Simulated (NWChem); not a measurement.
**C2H3S (charge −1): excited-state calculation (part 1 of 2)**

- system: C2H3S, charge −1, SMILES C=C[S-]
- method: EOM-CCSD/4-31G, RHF (NWChem 7.3.0)

The geometry comes from this level: GFN2-xTB.

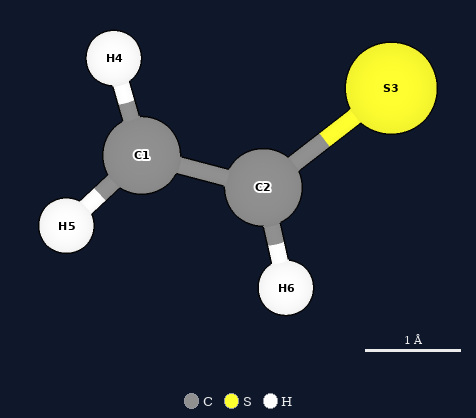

The structure (ball-and-stick view, seen on its broad side; atoms are numbered from 1 in the order of the input).

The input:
```
start m1
memory 2200 mb
charge -1

geometry noautoz
  C       -0.460730       0.221690      -0.536290
  C        0.382310      -0.064990       0.464320
  S        0.942830      -1.607330       0.925770
  H       -0.871980      -0.551520      -1.166630
  H       -0.761760       1.239390      -0.754870
  H        0.769320       0.762760       1.067700
end

basis spherical
  C library 4-31G
  S library 4-31G
  H library 4-31G
end

scf
  maxiter 60
end

tce
  scf
  ccsd
  maxiter 100
  nroots 1
end

task tce energy
```

Command:
```bash
nwchem m1.nw > m1.out
```

Log:
```
Northwest Computational Chemistry Package (NWChem) 7.3.0
             --------------------------------------------------------

           Job information
           ---------------

    nwchem branch   = 7.3.0
    use scalapack   = T
    input           = m1.nw
    prefix          = m1.
    data base       = ./m1.db
    status          = startup
    nproc           =        1

           Memory information
           ------------------

    heap     =     72089596 doubles =      550.0 Mbytes
    stack    =     72089601 doubles =      550.0 Mbytes
    global   =    144179200 doubles =     1100.0 Mbytes (distinct from heap & stack)
    total    =    288358397 doubles =     2200.0 Mbytes
    verify   = yes
    hardfail = no

           Directory information
           ---------------------

  0 permanent = .
  0 scratch   = .

                                NWChem Input Module
                                -------------------

 Scaling coordinates for geometry "geometry" by  1.889725989
 (inverse scale =  0.529177249)

 CS  symmetry detected

                             Geometry "geometry" -> ""
                             -------------------------

 Output coordinates in angstroms (scale by  1.889725989 to convert to a.u.)

  No.       Tag          Charge          X              Y              Z
 ---- ---------------- ---------- -------------- -------------- --------------
    1 C                    6.0000    -0.27709411    -1.62356316     0.00000000
    2 C                    6.0000     0.46648098    -0.50946344     0.00000000
    3 S                   16.0000    -0.09435712     1.10031669     0.00000000
    4 H                    1.0000    -1.35533295    -1.58228335     0.00000000
    5 H                    1.0000     0.17235815    -2.60951557     0.00000000
    6 H                    1.0000     1.55636751    -0.61510853     0.00000000

      Atomic Mass
      -----------

      C                 12.000000
      S                 31.972070
      H                  1.007825

 Effective nuclear repulsion energy (a.u.)      85.2878119969

            Nuclear Dipole moment (a.u.)
            ----------------------------
        X                 Y               Z
 ---------------- ---------------- ----------------
    -0.0000000000     0.0000000000     0.0000000000

      Symmetry information
      --------------------

 Group name             Cs
 Group number              2
 Group order               2
 No. of unique centers     6

      Symmetry unique atoms

     1    2    3    4    5    6

            XYZ format geometry
            -------------------
     6
 geometry
 C                    -0.27709411    -1.62356316     0.00000000
 C                     0.46648098    -0.50946344     0.00000000
 S                    -0.09435712     1.10031669     0.00000000
 H                    -1.35533295    -1.58228335     0.00000000
 H                     0.17235815    -2.60951557     0.00000000
 H                     1.55636751    -0.61510853     0.00000000

 ==============================================================================
                                internuclear distances
 ------------------------------------------------------------------------------
       center one      |      center two      | atomic units |  angstroms
 ------------------------------------------------------------------------------
    2 C                |   1 C                |     2.53119  |     1.33945
    3 S                |   2 C                |     3.22138  |     1.70468
    4 H                |   1 C                |     2.03907  |     1.07903
    5 H                |   1 C                |     2.04764  |     1.08356
    6 H                |   2 C                |     2.06924  |     1.09499
 ------------------------------------------------------------------------------
                         number of included internuclear distances:          5
 ==============================================================================

 ==============================================================================
                                 internuclear angles
 ------------------------------------------------------------------------------
        center 1       |       center 2       |       center 3       |  degrees
 ------------------------------------------------------------------------------
    2 C                |   1 C                |   4 H                |   121.53
    2 C                |   1 C                |   5 H                |   121.77
    4 H                |   1 C                |   5 H                |   116.70
    1 C                |   2 C                |   3 S                |   127.07
    1 C                |   2 C                |   6 H                |   118.18
    3 S                |   2 C                |   6 H                |   114.74
 ------------------------------------------------------------------------------
                            number of included internuclear angles:          6
 ==============================================================================

                      Basis "ao basis" -> "" (spherical)
                      -----
  [basis functions not shown]

 Summary of "ao basis" -> "" (spherical)
 ------------------------------------------------------------------------------
       Tag                 Description            Shells   Functions and Types
 ---------------- ------------------------------  ------  ---------------------
 C                           4-31G                   5        9   3s2p
 S                           4-31G                   7       13   4s3p
 H                           4-31G                   2        2   2s

                                 NWChem SCF Module
                                 -----------------

  ao basis        = "ao basis"
  functions       =    37
  atoms           =     6
  closed shells   =    16
  open shells     =     0
  charge          =  -1.00
  wavefunction    = RHF
  input vectors   = atomic
  output vectors  = ./m1.movecs
  use symmetry    = T
  symmetry adapt  = T

 Summary of "ao basis" -> "ao basis" (spherical)
 ------------------------------------------------------------------------------
       Tag                 Description            Shells   Functions and Types
 ---------------- ------------------------------  ------  ---------------------
 C                           4-31G                   5        9   3s2p
 S                           4-31G                   7       13   4s3p
 H                           4-31G                   2        2   2s

      Symmetry analysis of basis
      --------------------------

        a'         30
        a"          7

 Forming initial guess at       0.0s

      Superposition of Atomic Density Guess
      -------------------------------------

 Sum of atomic energies:        -473.76578273

 Renormalizing density from      31.00 to     32

      Non-variational initial energy
      ------------------------------

 Total energy =    -484.443128
 1-e energy   =    -847.262342
 2-e energy   =     277.531402
 HOMO         =       0.109441
 LUMO         =       0.377052

      Symmetry analysis of molecular orbitals - initial
      -------------------------------------------------

  Numbering of irreducible representations:

     1 a'          2 a"

  Orbital symmetries:

     1 a'          2 a'          3 a'          4 a'          5 a'
     6 a"          7 a'          8 a'          9 a'         10 a'
    11 a'         12 a'         13 a'         14 a"         15 a'
    16 a"         17 a"         18 a'         19 a'         20 a'
    21 a'         22 a'         23 a'         24 a"         25 a'
    26 a'

 Starting SCF solution at       0.1s

 ----------------------------------------------
         Quadratically convergent ROHF

 Convergence threshold     :          1.000E-04
 Maximum no. of iterations :           60
 Final Fock-matrix accuracy:          1.000E-07
 ----------------------------------------------

              iter       energy          gnorm     gmax       time
             ----- ------------------- --------- --------- --------
                 1     -474.2971783894  1.37D+00  4.22D-01      0.1
                 2     -474.3979680494  2.84D-01  7.50D-02      0.3
                 3     -474.4044908505  2.28D-02  7.88D-03      0.4
                 4     -474.4045865684  2.15D-04  8.29D-05      0.7
                 5     -474.4045865748  8.59D-06  2.35D-06      0.9

       Final RHF  results
       ------------------

         Total SCF energy =   -474.404586574824
      One-electron energy =   -830.747878105296
      Two-electron energy =    271.055479533586
 Nuclear repulsion energy =     85.287811996886

        Time for solution =      0.9s

       Symmetry analysis of molecular orbitals - final
       -----------------------------------------------

  Numbering of irreducible representations:

     1 a'          2 a"

  Orbital symmetries:

     1 a'          2 a'          3 a'          4 a'          5 a'
     6 a"          7 a'          8 a'          9 a'         10 a'
    11 a'         12 a'         13 a'         14 a"         15 a'
    16 a"         17 a"         18 a'         19 a'         20 a'
    21 a'         22 a'         23 a'         24 a"         25 a'
    26 a'

             Final eigenvalues
             -----------------

              1
    1  -91.4630
    2  -11.0293
    3  -10.9816
    4   -8.6107
    5   -6.2993
    6   -6.2949
    7   -6.2946
    8   -0.8431
    9   -0.6694
   10   -0.5196
   11   -0.4131
   12   -0.3440
   13   -0.2227
   14   -0.2108
   15   -0.0726
   16   -0.0498
   17    0.3943
   18    0.4458
   19    0.4778
   20    0.4996
   21    0.5994
   22    0.7268
   23    1.0200
   24    1.0805
   25    1.0814
   26    1.1512

                       ROHF Final Molecular Orbital Analysis
                       -------------------------------------

 Vector    7  Occ=2.000000D+00  E=-6.294554D+00  Symmetry=a'
              MO Center= -9.4D-02,  1.1D+00, -1.2D-16, r^2= 6.8D-02
   Bfn.  Coefficient  Atom+Function         Bfn.  Coefficient  Atom+Function
  ----- ------------  ---------------      ----- ------------  ---------------
    21      0.920117  3 S  px                22      0.335657  3 S  py

 Vector    8  Occ=2.000000D+00  E=-8.431274D-01  Symmetry=a'
              MO Center=  1.5D-01, -7.8D-01,  7.3D-16, r^2= 1.4D+00
   Bfn.  Coefficient  Atom+Function         Bfn.  Coefficient  Atom+Function
  ----- ------------  ---------------      ----- ------------  ---------------
    15      0.301051  2 C  s                 11      0.271614  2 C  s
     2      0.226444  1 C  s                  6      0.219678  1 C  s
    10     -0.161209  2 C  s

 Vector    9  Occ=2.000000D+00  E=-6.693900D-01  Symmetry=a'
              MO Center= -1.2D-03, -2.9D-01,  1.8D-15, r^2= 2.6D+00
   Bfn.  Coefficient  Atom+Function         Bfn.  Coefficient  Atom+Function
  ----- ------------  ---------------      ----- ------------  ---------------
    28      0.405952  3 S  s                  6     -0.255088  1 C  s
    24      0.234845  3 S  s                 20     -0.226974  3 S  s
    13      0.216222  2 C  py                 2     -0.204503  1 C  s

 Vector   10  Occ=2.000000D+00  E=-5.196025D-01  Symmetry=a'
              MO Center=  1.5D-01, -6.7D-01, -1.5D-15, r^2= 2.7D+00
   Bfn.  Coefficient  Atom+Function         Bfn.  Coefficient  Atom+Function
  ----- ------------  ---------------      ----- ------------  ---------------
    28      0.365884  3 S  s                 15     -0.220880  2 C  s
    36     -0.200462  6 H  s                  3     -0.182819  1 C  px
    12     -0.176630  2 C  px                11     -0.166975  2 C  s
    20     -0.164202  3 S  s                 32      0.162170  4 H  s
    24      0.155664  3 S  s

 Vector   11  Occ=2.000000D+00  E=-4.131207D-01  Symmetry=a'
              MO Center=  1.6D-01, -1.4D+00,  3.1D-17, r^2= 2.0D+00
   Bfn.  Coefficient  Atom+Function         Bfn.  Coefficient  Atom+Function
  ----- ------------  ---------------      ----- ------------  ---------------
     4      0.359126  1 C  py                12     -0.275036  2 C  px
    34     -0.241802  5 H  s                 35     -0.221101  5 H  s
    28     -0.164831  3 S  s

 Vector   12  Occ=2.000000D+00  E=-3.440438D-01  Symmetry=a'
              MO Center= -2.1D-01, -1.0D+00, -1.6D-15, r^2= 2.6D+00
   Bfn.  Coefficient  Atom+Function         Bfn.  Coefficient  Atom+Function
  ----- ------------  ---------------      ----- ------------  ---------------
     3      0.352490  1 C  px                28      0.276441  3 S  s
    32     -0.246563  4 H  s                 33     -0.216484  4 H  s
     7      0.194842  1 C  px                13     -0.189330  2 C  py
    12     -0.186279  2 C  px                36     -0.150147  6 H  s

 Vector   13  Occ=2.000000D+00  E=-2.226521D-01  Symmetry=a'
              MO Center=  5.1D-02,  3.3D-01,  1.2D-14, r^2= 2.9D+00
   Bfn.  Coefficient  Atom+Function         Bfn.  Coefficient  Atom+Function
  ----- ------------  ---------------      ----- ------------  ---------------
    28      0.509985  3 S  s                 13     -0.295843  2 C  py
    26      0.293341  3 S  py                17     -0.271842  2 C  py
    15     -0.241870  2 C  s                 30      0.235565  3 S  py
    22     -0.169435  3 S  py                16      0.167099  2 C  px
    12      0.164435  2 C  px

 Vector   14  Occ=2.000000D+00  E=-2.108325D-01  Symmetry=a"
              MO Center=  9.4D-02, -5.4D-01, -5.1D-15, r^2= 2.1D+00
   Bfn.  Coefficient  Atom+Function         Bfn.  Coefficient  Atom+Function
  ----- ------------  ---------------      ----- ------------  ---------------
    14      0.322998  2 C  pz                18      0.295694  2 C  pz
     5      0.287128  1 C  pz                 9      0.265326  1 C  pz
    31      0.254883  3 S  pz                27      0.192547  3 S  pz

 Vector   15  Occ=2.000000D+00  E=-7.255599D-02  Symmetry=a'
              MO Center= -5.8D-02,  9.9D-01,  7.7D-16, r^2= 1.8D+00
   Bfn.  Coefficient  Atom+Function         Bfn.  Coefficient  Atom+Function
  ----- ------------  ---------------      ----- ------------  ---------------
    29      0.648771  3 S  px                25      0.394547  3 S  px
    21     -0.228780  3 S  px                 6      0.225306  1 C  s
    30      0.223866  3 S  py                37     -0.161775  6 H  s

 Vector   16  Occ=2.000000D+00  E=-4.978081D-02  Symmetry=a"
              MO Center= -1.4D-01,  2.9D-01, -6.4D-15, r^2= 3.0D+00
   Bfn.  Coefficient  Atom+Function         Bfn.  Coefficient  Atom+Function
  ----- ------------  ---------------      ----- ------------  ---------------
    31      0.610836  3 S  pz                27      0.351129  3 S  pz
     9     -0.342021  1 C  pz                 5     -0.271430  1 C  pz
    23     -0.205436  3 S  pz

 Vector   17  Occ=0.000000D+00  E= 3.943163D-01  Symmetry=a"
              MO Center=  1.3D-01, -7.7D-01,  8.5D-16, r^2= 2.5D+00
   Bfn.  Coefficient  Atom+Function         Bfn.  Coefficient  Atom+Function
  ----- ------------  ---------------      ----- ------------  ---------------
    18      0.803671  2 C  pz                 9     -0.691722  1 C  pz
    31     -0.392916  3 S  pz                14      0.374484  2 C  pz
     5     -0.274290  1 C  pz
```

Timing: the NWChem run behind this (6 atoms in its input) took 8.4 s of wall time on one thread of Intel Xeon Platinum 8488C (Sapphire Rapids). The host was shared, so the time is rough.
